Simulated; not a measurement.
# CH$_{4}$OSZn (SMILES SC[O][ZnH]): what the fields show

Input

```
crystal:
  periodic: [false, false, false]
  atoms:
    - {symbol: S, position_ang: [0.609062, 1.333072, -0.228151]}
    - {symbol: C, position_ang: [0.731118, -0.252060, 0.731712]}
    - {symbol: O, position_ang: [-0.284865, -1.105532, 0.433453]}
    - {symbol: Zn, position_ang: [-1.608704, -0.307476, -0.550973]}
    - {symbol: H, position_ang: [1.070155, 0.837876, -1.389551]}
    - {symbol: H, position_ang: [0.721001, 0.094987, 1.774908]}
    - {symbol: H, position_ang: [1.720066, -0.675319, 0.520044]}
    - {symbol: H, position_ang: [-2.865633, 0.017353, -1.347240]}
basis:
  gaussian: {orbitals: def2-TZVPP}
hamiltonian: {xc: pbe0, dispersion: d4}
output: {orbitals: {seedname: orbitals}}
```

Run with:

```sh
dft run in.yaml --threads 4 --pin off --events-out ev --progress --plain --max-ram 10444MiB
```

Geometry: PBE0-D4/def2-TZVP.

All numbers below come from RKS PBE0-D4/def2-TZVPP.

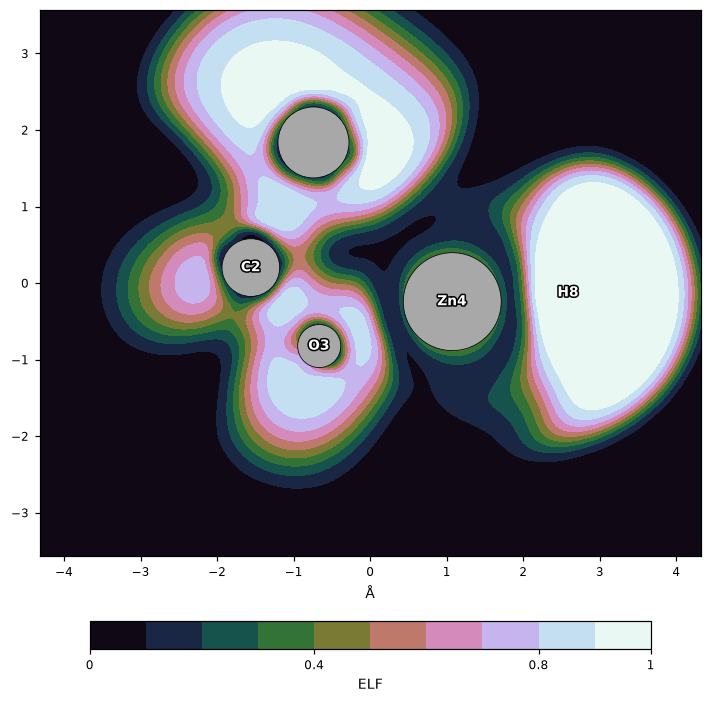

Figure 1. ELF on the plane of atoms O3, Zn4 and H8. Grey discs cover the atomic cores.

Question: What does the map show?

Answer: The plane passes through C, O, Zn and H nuclei. C–O (1.36 Å): the ELF peaks at about 0.90 between the atoms; a polar covalent bond. Zn–O (1.83 Å): the ELF peaks at about 0.85 in the valence shell of O, 0.6 Å from its nucleus, and is about 0.20 at the midpoint. Zn–H (1.52 Å): the ELF climbs to about 1 towards the hydrogen. The ELF also peaks beside O3 and S1, away from the bonds: lone-pair regions.

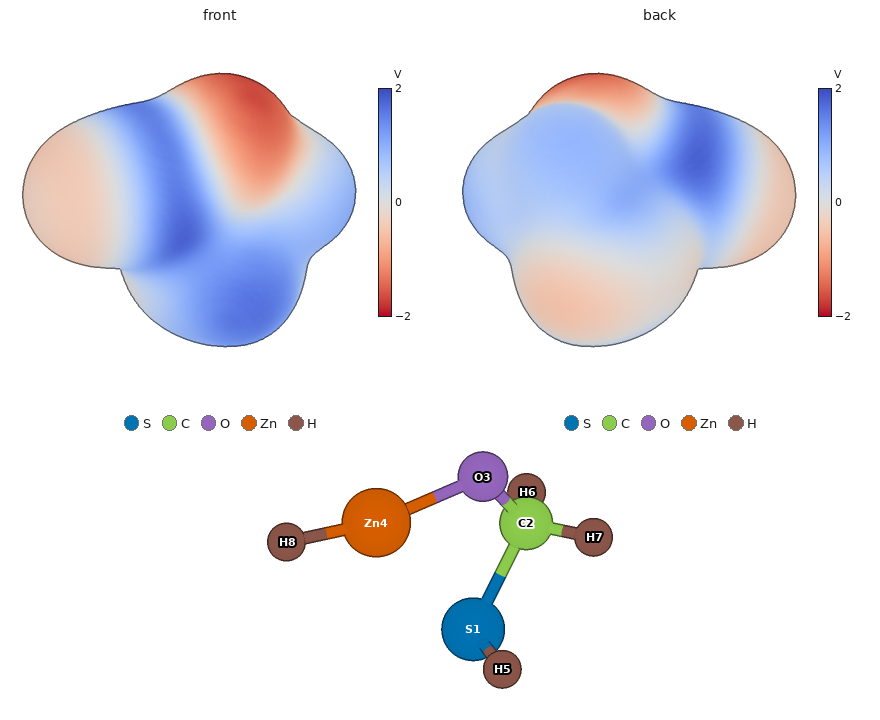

Figure 2. The molecular electrostatic potential painted on the density surface at 0.002 e/bohr³, seen from the front and from behind; the colour scale runs from red (negative) to blue (positive). The bare structure is drawn below in the same view.

Question: Which sites attract a positive test charge, and which a negative one?

Answer: A positive charge is drawn to the negative regions and a negative charge to the positive ones. The most negative region (about −1.6 V, or −37 kcal/mol for a unit charge) lies over O3, the most positive (about +1.8 V, or +42 kcal/mol for a unit charge) over Zn4. O3 is a likely acceptor of a hydrogen bond.

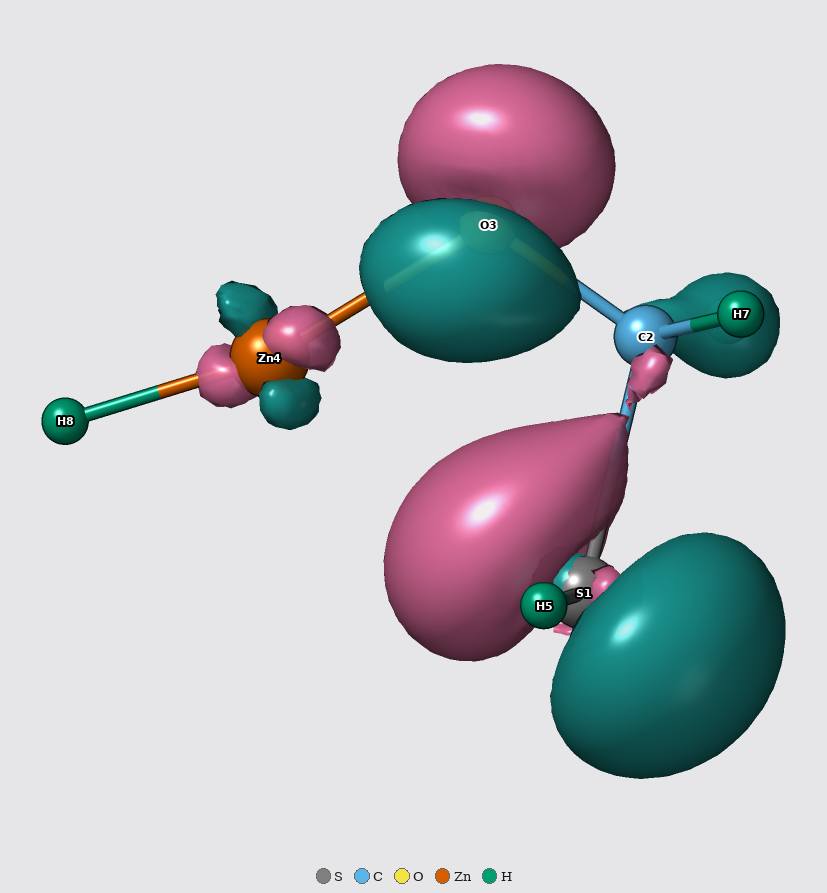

Figure 3. The HOMO at ±0.15 Å⁻³ᐟ² (teal and pink are the two phases), seen at a tilt.

Question: What is the character of this orbital?

Answer: It lies mainly on S1 (about 45 %), O3 (about 35 %), Zn4 (about 10 %) and C2 (about 5 %); largely a combination of lone pairs on S1 and O3. Its energy is −7.40 eV.

The PBE0-D4/def2-TZVPP single point behind this (8 atoms in its input) needed 1.6 s of wall time on 4 threads of Intel Xeon Platinum 8581C. The host was shared, and the program was a development build.
